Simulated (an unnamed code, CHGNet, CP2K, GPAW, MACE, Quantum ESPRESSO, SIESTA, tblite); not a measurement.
**SIESTA on random packing of P38S62 (at. %) (64 atoms): settings against a plane-wave reference**

How do the settings of SIESTA change the result for random packing of P38S62 (at. %) (64 atoms)? A plane-wave run serves as the yardstick.

Calculated with SIESTA 5.4.2; the method is named at each step.

## 1. Starting point

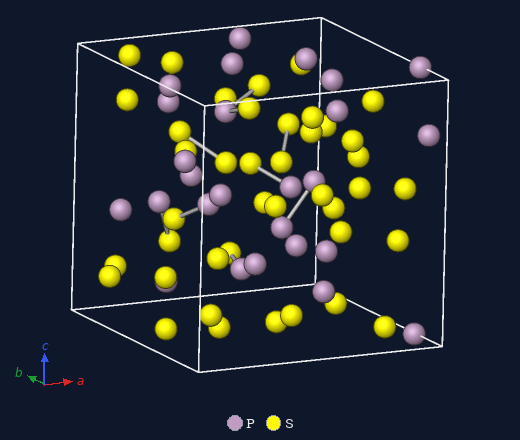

Start, viewed slightly off an axis; phosphorus pink, sulfur yellow. Bonds to atoms that aren't drawn are left out. Some periodic images of atoms are drawn too.

The cell holds 64 atoms: 24 P and 40 S. Its edges and angles: a = 11.721 Å, b = 11.721 Å, c = 11.721 Å, α = 90.0°, β = 90.0°, γ = 90.0°. 64 atoms (24 P, 40 S) packed at random in a cube at 2.09 g/cm³ and pushed apart as soft spheres; a start for melting by ab initio MD, not an equilibrated structure. Then every atom was moved at random, 0.02 Å r.m.s. a Cartesian component.

The yardstick, on the same geometry:

| Item | Value |
| --- | --- |
| method | Kohn-Sham DFT, PBE, SSSP efficiency 1.3.0 pseudopotentials, plane waves (Quantum ESPRESSO 7.5); sssp-pbe-1.3.0-efficiency, cutoffs 45/360 Ry, Γ point |
| r.m.s. force component | 0.9503 eV/Å |
| longest force | 3.185 eV/Å |
| pressure | -8.767 GPa |
| time | 3.9 min on 4 MPI ranks of Arm Neoverse V2, shared host |
| CPU time | 16 min |

## 2. PBE, DZP, shift 0.01 Ry, mesh 300 Ry

Method: Kohn-Sham DFT, PBE, PseudoDojo 0.4.1 norm-conserving pseudopotentials (converted to PSML), numerical atomic orbitals (DZP), diagonalisation.

The .psml files are PseudoDojo norm-conserving potentials that we converted to this format, checked against plane waves on the same files for H, C, O, Si, Ge and Ca alone.

Input file input.fdf:

```
SystemLabel cell
NumberOfAtoms 64
NumberOfSpecies 2
%block ChemicalSpeciesLabel
  1 15 P
  2 16 S
%endblock ChemicalSpeciesLabel
LatticeConstant 1.0 Ang
%block LatticeVectors
  11.72110 0.00000 0.00000
  0.00000 11.72110 0.00000
  0.00000 0.00000 11.72110
%endblock LatticeVectors
PAO.BasisSize DZP
PAO.EnergyShift 0.01 Ry
XC.Functional GGA
XC.Authors PBE
MeshCutoff 300 Ry
%block kgrid_Monkhorst_Pack
  1 0 0 0.0
  0 1 0 0.0
  0 0 1 0.0
%endblock kgrid_Monkhorst_Pack
SolutionMethod diagon
OccupationFunction FD
ElectronicTemperature 580 K
SCF.Mixer.Method Pulay
SCF.Mixer.Weight 0.15
SCF.Mixer.History 8
SCF.Mix Hamiltonian
MaxSCFIterations 300
SCF.DM.Tolerance 1e-04
SCF.H.Tolerance 1.0e-3 eV
WriteForces T
Write.HirshfeldPop T
Write.VoronoiPop T
Write.DM F
Write.H F
XML.Write F
AtomicCoordinatesFormat Fractional
%block AtomicCoordinatesAndAtomicSpecies
  0.76292 0.75897 0.44343 1
  0.33098 0.20427 0.32643 1
  0.00052 0.14374 0.75804 1
  0.07822 0.42112 0.96907 1
  0.70302 0.54932 0.97980 1
  0.46399 0.56316 0.21088 1
  0.75159 0.68446 0.24259 1
  0.62815 0.20172 0.98840 1
  0.99403 0.20937 0.99870 1
  0.84546 0.56757 0.76567 1
  0.52430 0.01849 0.39902 1
  0.93441 0.90350 0.41401 1
  0.33171 0.46410 0.83760 1
  0.63551 0.94042 0.97090 1
  0.68098 0.32895 0.15976 1
  0.81944 0.92836 0.24621 1
  0.40157 0.85255 0.50057 1
  0.16019 0.16294 0.61158 1
  0.50659 0.75167 0.93296 1
  0.33947 0.92567 0.76582 1
  0.21651 0.74677 0.44435 1
  0.21506 0.35818 0.52576 1
  0.12582 0.50598 0.21002 1
  0.17744 0.97038 0.36564 1
  0.63855 0.18597 0.51129 2
  0.50925 0.54313 0.90007 2
  0.15002 0.42264 0.71585 2
  0.65210 0.62749 0.57877 2
  0.00687 0.28554 0.28868 2
  0.38359 0.01173 0.17343 2
  0.90249 0.96426 0.84376 2
  0.14650 0.19145 0.15534 2
  0.51724 0.75715 0.22048 2
  0.41131 0.20874 0.53448 2
  0.98915 0.92751 0.61102 2
  0.97615 0.62586 0.45022 2
  0.65069 0.39905 0.74511 2
  0.24514 0.65203 0.72619 2
  0.83843 0.38102 0.63932 2
  0.51806 0.04865 0.60334 2
  0.29154 0.39800 0.04748 2
  0.75090 0.76513 0.67928 2
  0.68967 0.93889 0.49730 2
  0.95770 0.23773 0.54025 2
  0.05687 0.71080 0.85064 2
  0.29889 0.81421 0.27287 2
  0.17578 0.92604 0.95534 2
  0.86579 0.32898 0.85636 2
  0.79640 0.06586 0.07816 2
  0.55678 0.89336 0.76334 2
  0.29982 0.43719 0.29519 2
  0.37970 0.54206 0.62294 2
  0.15740 0.96363 0.15771 2
  0.65932 0.08961 0.78365 2
  0.48459 0.32033 0.06762 2
  0.18829 0.61694 0.99999 2
[... 4 atom lines left out ...]
  0.47253 0.05339 0.89890 2
  0.85729 0.09384 0.38909 2
  0.47114 0.40655 0.49593 2
  0.90543 0.65851 0.01675 2
%endblock AtomicCoordinatesAndAtomicSpecies
```

Run with:

```sh
$ OMP_NUM_THREADS=1 siesta < input.fdf > output.txt
```

The log of the run:

```text
Version         : 5.4.2
reinit: System Name:
reinit: System Label: cell
initatom: Reading input for the pseudopotentials and atomic orbitals ----------
Species number:   1 Atomic number:   15 Label: P
Species number:   2 Atomic number:   16 Label: S
Ground state valence configuration (from tables):   3s02  3p03  3d00  4f00
Ground state valence configuration (from tables):   3s02  3p04  3d00  4f00
---- Processing specs for species: P
GGA--PBE XC_GGA_X_PBE--XC_GGA_C_PBE pb
---- Processing specs for species: S
GGA--PBE XC_GGA_X_PBE--XC_GGA_C_PBE pb
P pseudopotential only contains V_ls up to l=2 -- lmxkb reset.
S pseudopotential only contains V_ls up to l=2 -- lmxkb reset.
Using PAO.SplitTailNorm
%block ChemicalSpeciesLabel
    1   15 P                       # Species index, atomic number, species label
    2   16 S                       # Species index, atomic number, species label
%endblock ChemicalSpeciesLabel
%block PAO.Basis                 # Define Basis set
P                     2                    # Species label, number of l-shells
 n=3   0   2                         # n, l, Nzeta
   4.859      3.414
   1.000      1.000
 n=3   1   2 P   1                   # n, l, Nzeta, Polarization, NzetaPol
   6.081      4.321
   1.000      1.000
S                     2                    # Species label, number of l-shells
 n=3   0   2                         # n, l, Nzeta
   4.449      3.085
   1.000      1.000
 n=3   1   2 P   1                   # n, l, Nzeta, Polarization, NzetaPol
   5.501      3.851
   1.000      1.000
%endblock PAO.Basis
coor:   Atomic-coordinates input format  =     Fractional
siesta: System type = bulk
initatomlists: Number of atoms, orbitals, and projectors:     64   832  1152
siesta: ******************** Simulation parameters ****************************
Total number of electrons:   360.000000
Total ionic charge:   360.000000
 Kpoints in:            1 . Kpoints trimmed:            1
siesta: k-grid: Number of k-points = 1
siesta: k-points from Monkhorst-Pack grid
siesta: k-cutoff (effective) =     5.861 Ang
siesta: k-point supercell and displacements
siesta: k-grid:     1     0     0      0.000
siesta: k-grid:     0     1     0      0.000
siesta: k-grid:     0     0     1      0.000
                     ====================================
                        Single-point calculation
                     ====================================
outcell: Unit cell vectors (Ang):
       11.721100    0.000000    0.000000
        0.000000   11.721100    0.000000
        0.000000    0.000000   11.721100
outcell: Cell vector modules (Ang)   :   11.721100   11.721100   11.721100
outcell: Cell angles (23,13,12) (deg):     90.0000     90.0000     90.0000
outcell: Cell volume (Ang**3)        :   1610.2938
Gamma-point calculation with multiply-connected orbital pairs
Gamma-point calculation with multiply-connected orbital pairs
Folding of H and S implicitly performed
Folding of H and S implicitly performed
new_DM -- step:     1
Initializing Density Matrix...
Attempting to read DM from file... Failed...
DM filled with atomic data:
InitMesh: MESH = 128 x 128 x 128 = 2097152
InitMesh: Mesh cutoff (required, used) =   300.000   329.598 Ry
stepf: Fermi-Dirac step function
        iscf     Eharris(eV)        E_KS(eV)     FreeEng(eV)     dDmax    Ef(eV) dHmax(eV)
   scf:    1   -16411.482745   -16412.058630   -16412.410264  0.737871 -4.101922 11.836896
   scf:    2   -16185.671178   -16384.988624   -16385.419104  0.874914 -4.131486 17.457703
   scf:    3   -16414.575274   -16447.347520   -16447.744981  0.517230 -4.173372  5.180945
   scf:    4   -16449.944444   -16452.288893   -16452.678589  0.154994 -4.224629  2.094334
   scf:    5   -16451.839286   -16453.043476   -16453.456244  0.123217 -4.258759  2.058841
   scf:    6   -16453.491498   -16453.654706   -16454.068153  0.079745 -4.306750  1.322349
[...]
scf:   22   -16454.058468   -16454.058455   -16454.489007  0.000110 -4.489697  0.001996
   scf:   23   -16454.058471   -16454.058464   -16454.489010  0.000125 -4.489707  0.001163
   scf:   24   -16454.058494   -16454.058479   -16454.489010  0.000094 -4.489716  0.000959
SCF Convergence by DM+H criterion
max |DM_out - DM_in|         :     0.0000939766
max |H_out - H_in|      (eV) :     0.0009592260
SCF cycle converged after 24 iterations
Using DM_out to compute the final energy and forces
siesta: E_KS(eV) =           -16454.0585
siesta: E_KS - E_eggbox =    -16454.0585
siesta: Atomic forces (eV/Ang):
     1   -0.157193   -0.575861    0.113135
     2   -0.010574   -0.701451   -0.482562
     3   -0.842690   -0.573525    0.466663
     4    0.311782   -0.035437    1.041388
     5    0.707426    0.424873   -0.474034
     6    0.626203    1.412188   -0.004831
[...]
62    0.697935   -1.359860   -0.851590
    63   -0.416067    0.036998    0.771660
    64   -0.221914    0.239041   -0.488597
----------------------------------------
   Tot   -0.004532   -0.005037    0.011180
----------------------------------------
   Max    2.924291
   Res    0.864240    sqrt( Sum f_i^2 / 3N )
----------------------------------------
   Max    2.924291    constrained
Stress tensor Voigt[x,y,z,yz,xz,xy] (kbar):       86.29      101.86      102.95        0.56        4.64       14.37
(Free)E + p*V (eV/cell)   -16552.0144
Target enthalpy (eV/cell)   -16454.4890
siesta: Program's energy decomposition (eV):
siesta: Ebs     =     -3666.853240
siesta: Eions   =     30293.577607
siesta: Ena     =     10286.798194
siesta: Ekin    =      5594.499266
siesta: Enl     =      2287.721017
siesta: DEna    =       305.798956
siesta: DUscf   =         9.077962
siesta: Ex      =     -4202.453788
siesta: Ec      =      -441.922479
siesta: Exc     =     -4644.376267
siesta: Eharris =    -16454.058494
siesta: Etot    =    -16454.058479
siesta: FreeEng =    -16454.489010
siesta: Final energy (eV):
siesta:  Band Struct. =   -3666.853240
siesta:       Kinetic =    5594.499266
siesta:       Hartree =    2620.152237
siesta:         Exch. =   -4202.453788
siesta:         Corr. =    -441.922479
siesta:   Exch.-corr. =   -4644.376267
siesta:  Ion-electron =   -9938.113073
siesta:       Ion-ion =  -10086.220641
siesta:         Total =  -16454.058479
siesta:         Fermi =      -4.489716
siesta: Stress tensor (static) (eV/Ang**3):
siesta:     0.053858    0.008966    0.002899
siesta:     0.008966    0.063577    0.000351
siesta:     0.002899    0.000351    0.064256
siesta: Cell volume =       1610.293773 Ang**3
siesta: Pressure (static):
siesta:                Solid            Molecule  Units
siesta:          -0.00065962         -0.00074664  Ry/Bohr**3
siesta:          -0.06056372         -0.06855349  eV/Ang**3
siesta:         -97.03378423       -109.83480057  kBar
    Orbital volume contribution        =          28.466745 eV
    (Free)E + p_basis*V_orbitals       =      -16426.022265 eV
    (Free)Eharris+ p_basis*V_orbitals  =      -16426.022280 eV
Hirshfeld Atomic Populations:
Atom #   charge [q] valence [e]  Species
     1     0.073670    4.926330  P
     2     0.049255    4.950745  P
     3     0.096420    4.903580  P
     4     0.051059    4.948941  P
     5     0.070755    4.929245  P
     6     0.034891    4.965109  P
[...]
25    -0.056376    6.056376  S
    26    -0.040774    6.040774  S
    27    -0.073355    6.073355  S
    28    -0.036375    6.036375  S
    29    -0.090759    6.090759  S
    30    -0.130821    6.130821  S
[...]
--------------------
 Total    -0.000021
Voronoi Atomic Populations:
Atom #   charge [q] valence [e]  Species
[...]
22     0.114642    4.885358  P
    23     0.122230    4.877770  P
    24     0.059296    4.940704  P
[...]
62    -0.044955    6.044955  S
    63    -0.068336    6.068336  S
    64    -0.128221    6.128221  S
--------------------
 Total    -0.000020
```

Banners, paths, timers and routine set-up lines are dropped from the logs unmarked, and long logs keep their key lines alone; longer cuts are marked.

Compared with the plane-wave run:

| Item | Value |
| --- | --- |
| r.m.s. force component | 0.8642 eV/Å |
| r.m.s. difference of force components | 151.2 meV/Å |
| longest difference of force vectors | 578.6 meV/Å |
| force difference over r.m.s. force | 15.92 % |
| slope of forces against the reference's | 0.9009 |
| correlation of force components | 0.9906 |
| pressure | -9.703 GPa |
| pressure difference | -0.9361 GPa |

Length of the force difference by element (eV/Å):

| element | atoms | mean | most |
| --- | --- | --- | --- |
| P | 24 | 0.22 | 0.56 |
| S | 40 | 0.24 | 0.58 |

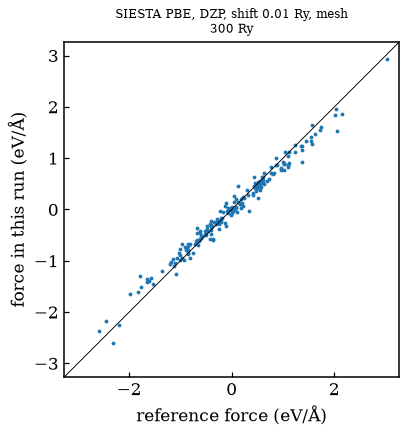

Force components against those of the reference; the line marks equality.

Local excerpt of 11 atoms (numbers count through the whole input) about S53, whose charge lies farthest from its element's mean; x, y, z are measured from there.

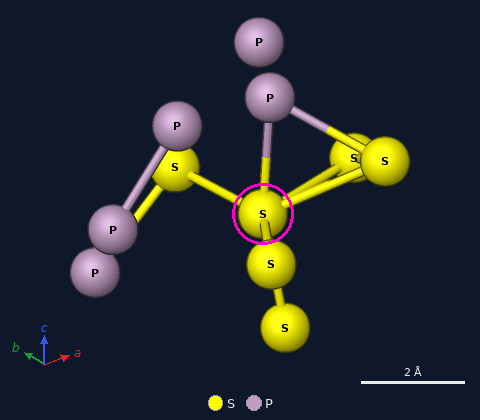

The atoms of the table, within 4.1 Å (arrows a, b, c point along x, y, z); some may hide others; the central atom is ringed.

| atom | x | y | z | distance (Å) | Hirshfeld charge (e) | Fx | Fy | Fz (eV/Å) |
| --- | --- | --- | --- | --- | --- | --- | --- | --- |
| S53 | 0.00 | 0.00 | 0.00 | 0.00 | 0.11 | -0.03 | -0.78 | -0.99 |
| S47 | 0.22 | -0.44 | -2.37 | 2.42 | -0.12 | 0.27 | -0.02 | -0.05 |
| P24 | 0.23 | 0.08 | 2.44 | 2.45 | 0.05 | 0.48 | -1.52 | 0.26 |
| S58 | -1.38 | -2.11 | 0.18 | 2.53 | -0.07 | -0.29 | 0.49 | -0.24 |
| S32 | -0.13 | 2.67 | -0.03 | 2.67 | -0.02 | -1.42 | 0.56 | 0.87 |
| S30 | 2.65 | 0.56 | 0.18 | 2.72 | -0.13 | -0.43 | 0.87 | 0.47 |
| S46 | 1.66 | -1.75 | 1.35 | 2.76 | 0.02 | -0.88 | 0.12 | 1.27 |
| P9 | -1.91 | 2.88 | -1.86 | 3.93 | 0.03 | 0.53 | 0.81 | -0.80 |
| P2 | 2.03 | 2.82 | 1.98 | 4.00 | 0.05 | -0.01 | -0.70 | -0.48 |
| P12 | -2.61 | -0.70 | 3.00 | 4.04 | 0.08 | 0.62 | 1.17 | 1.25 |
| P16 | -3.96 | -0.41 | 1.04 | 4.12 | 0.05 | 0.51 | 0.46 | -0.57 |

Forces lie 16 % from the reference's.

## 3. PBE, SZP, shift 0.01 Ry, mesh 300 Ry

Method: Kohn-Sham DFT, PBE, PseudoDojo 0.4.1 norm-conserving pseudopotentials (converted to PSML), numerical atomic orbitals (SZP), diagonalisation.

Edit input.fdf of step 2 so:

```diff
@@ -13,3 +13,3 @@
 %endblock LatticeVectors
-PAO.BasisSize DZP
+PAO.BasisSize SZP
 PAO.EnergyShift 0.01 Ry
```

The log of the run:

```text
Version         : 5.4.2
reinit: System Name:
reinit: System Label: cell
initatom: Reading input for the pseudopotentials and atomic orbitals ----------
Species number:   1 Atomic number:   15 Label: P
Species number:   2 Atomic number:   16 Label: S
Ground state valence configuration (from tables):   3s02  3p03  3d00  4f00
[... lines left out ...]
        iscf     Eharris(eV)        E_KS(eV)     FreeEng(eV)     dDmax    Ef(eV) dHmax(eV)
[... lines left out ...]
SCF Convergence by DM+H criterion
[... lines left out ...]
SCF cycle converged after 26 iterations
[... lines left out ...]
   Max    2.697089
[... lines left out ...]
   Max    2.697089    constrained
Stress tensor Voigt[x,y,z,yz,xz,xy] (kbar):       79.55       92.34       93.67        0.65        3.40       14.92
[... lines left out ...]
siesta: FreeEng =    -16444.923127
[... lines left out ...]
siesta:         Fermi =      -4.460940
[... lines left out ...]
siesta:          -0.05525011         -0.06473370  eV/Ang**3
siesta:         -88.52044095       -103.71481365  kBar
    Orbital volume contribution        =          23.546628 eV
    (Free)E + p_basis*V_orbitals       =      -16421.376499 eV
    (Free)Eharris+ p_basis*V_orbitals  =      -16421.376496 eV
Hirshfeld Atomic Populations:
Atom #   charge [q] valence [e]  Species
     1     0.067262    4.932738  P
     2     0.051296    4.948704  P
     3     0.086522    4.913478  P
[...]
25    -0.046788    6.046788  S
    26    -0.056599    6.056599  S
    27    -0.068399    6.068399  S
[...]
--------------------
 Total    -0.000016
Voronoi Atomic Populations:
Atom #   charge [q] valence [e]  Species
[...]
23     0.121685    4.878315  P
    24     0.065567    4.934433  P
[...]
63    -0.059712    6.059712  S
    64    -0.116161    6.116161  S
--------------------
 Total    -0.000016
```

Numbers from this run, and their distance from the reference:

```
r.m.s. force component                  : 0.7718 eV/Å
r.m.s. difference of force components   : 369.5 meV/Å
longest difference of force vectors     : 1275 meV/Å
force difference over r.m.s. force      : 38.88 %
slope of forces against the reference's : 0.7543
correlation of force components         : 0.9286
pressure                                : -8.852 GPa
pressure difference                     : -0.0848 GPa
```

This is a coarse setting, run to see what it loses.

Against the first run (16 %), the force difference from the reference is 39 %, with 576 basis functions against 832: the smaller basis costs accuracy.

## 4. PBE, DZP, shift 0.02 Ry, mesh 300 Ry

Method: Kohn-Sham DFT, PBE, PseudoDojo 0.4.1 norm-conserving pseudopotentials (converted to PSML), numerical atomic orbitals (DZP), diagonalisation.

Edit input.fdf of step 3 so:

```diff
@@ -13,4 +13,4 @@
 %endblock LatticeVectors
-PAO.BasisSize SZP
-PAO.EnergyShift 0.01 Ry
+PAO.BasisSize DZP
+PAO.EnergyShift 0.02 Ry
 XC.Functional GGA
```

The log of the run:

```text
Version         : 5.4.2
reinit: System Name:
reinit: System Label: cell
initatom: Reading input for the pseudopotentials and atomic orbitals ----------
Species number:   1 Atomic number:   15 Label: P
Species number:   2 Atomic number:   16 Label: S
Ground state valence configuration (from tables):   3s02  3p03  3d00  4f00
Ground state valence configuration (from tables):   3s02  3p04  3d00  4f00
---- Processing specs for species: P
GGA--PBE XC_GGA_X_PBE--XC_GGA_C_PBE pb
---- Processing specs for species: S
GGA--PBE XC_GGA_X_PBE--XC_GGA_C_PBE pb
[... lines left out ...]
stepf: Fermi-Dirac step function
        iscf     Eharris(eV)        E_KS(eV)     FreeEng(eV)     dDmax    Ef(eV) dHmax(eV)
[... lines left out ...]
SCF Convergence by DM+H criterion
[... lines left out ...]
SCF cycle converged after 26 iterations
[... lines left out ...]
   Max    2.874261
[... lines left out ...]
   Max    2.874261    constrained
Stress tensor Voigt[x,y,z,yz,xz,xy] (kbar):      127.74      143.16      142.69        1.36        4.72       14.56
[... lines left out ...]
siesta: FreeEng =    -16432.491999
[... lines left out ...]
siesta:       Ion-ion =  -10248.921758
siesta:         Total =  -16432.051139
siesta:         Fermi =      -3.817910
siesta: Stress tensor (static) (eV/Ang**3):
siesta:     0.079731    0.009085    0.002949
siesta:     0.009085    0.089356    0.000850
siesta:     0.002949    0.000850    0.089062
siesta: Cell volume =       1610.293773 Ang**3
siesta: Pressure (static):
siesta:                Solid            Molecule  Units
siesta:          -0.00093720         -0.00103510  Ry/Bohr**3
siesta:          -0.08604948         -0.09503837  eV/Ang**3
siesta:        -137.86647336       -152.26826353  kBar
    Orbital volume contribution        =          21.972934 eV
    (Free)E + p_basis*V_orbitals       =      -16410.519065 eV
    (Free)Eharris+ p_basis*V_orbitals  =      -16410.519065 eV
Hirshfeld Atomic Populations:
Atom #   charge [q] valence [e]  Species
     1     0.070111    4.929889  P
     2     0.040074    4.959926  P
     3     0.093333    4.906667  P
[...]
25    -0.057252    6.057252  S
    26    -0.033694    6.033694  S
    27    -0.068276    6.068276  S
[...]
--------------------
 Total    -0.000117
Voronoi Atomic Populations:
Atom #   charge [q] valence [e]  Species
[...]
23     0.122613    4.877387  P
    24     0.058247    4.941753  P
[...]
63    -0.067807    6.067807  S
    64    -0.126893    6.126893  S
--------------------
 Total    -0.000116
```

Against the reference:

```yaml
r_m_s_force_component: 0.888 eV/Å
r_m_s_difference_of_force_components: 140.1 meV/Å
longest_difference_of_force_vectors: 623.9 meV/Å
force_difference_over_r_m_s_force: 14.74 %
slope_of_forces_against_the_reference_s: 0.9257
correlation_of_force_components: 0.9907
pressure: -13.79 GPa
pressure_difference: -5.019 GPa
```

This run lies far from the reference in forces at the same functional.

Against the first run (16 %), the force difference from the reference is 15 %: tighter orbitals come nearer here, likely by a cancellation of errors.

(Part 1 of 2 ends here.)

[Also dropped from logs without a mark: logging warnings of Python, and SIESTA's first energy breakdown and zero terms.]

[Logs are printed without paths, hosts, clocks, repeated set-up lines and the standing remarks that a program may print on its own settings, such as how far it seeks lower states.]

[Hosts, paths, dates, database ids (printed as entryN), source tags and the programs' standing remarks are cut or masked in the printed files.]
